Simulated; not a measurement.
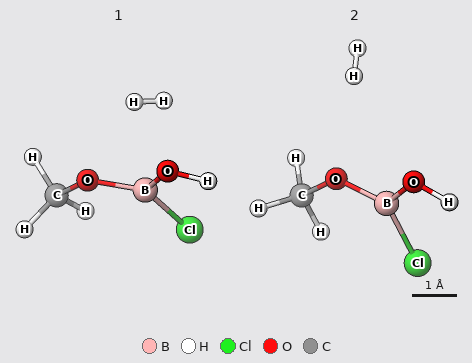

Two geometries of CH6BClO2, drawn at one scale. One is the start of a relaxation, the other its converged end. Style: ball-and-stick. Shown at a tilt.

Theory: RKS PBE-D4/def2-SVP. Settings: no spin polarisation; force threshold 0.03 eV/Å; at most 50 steps.

### Which one is relaxed?

Structure 2 is the relaxed one. The run prepares an end point of a later path (reaction) calculation, from a guessed geometry. After 26 accepted moves (30 points after the start) the energy has fallen by 0.219 eV. Largest force component: 2 eV/Å at the start, 0.013 eV/Å at the end. The line search rejected the trial steps at points 10, 16, 17, 20 of the run. The forces were under the threshold at step 14, but the run went on from there. An H atom moves most after the best rigid fit: 1.58 Å. Largest moves by element: H 1.58 Å, Cl 0.86 Å, O 0.34 Å, B 0.34 Å, C 0.21 Å. Among the contacts that change: H–H 0.721 → 0.770 Å, B–O 1.379 → 1.354 Å. The run took 50 s on 2 threads of AMD EPYC 7R32 (Zen 2), with other jobs on the host, peak memory 0.17 GiB.

Limits of the set-up: the start holds two separate molecules, 2.2 Å apart at their closest, whose relative position is a soft coordinate.
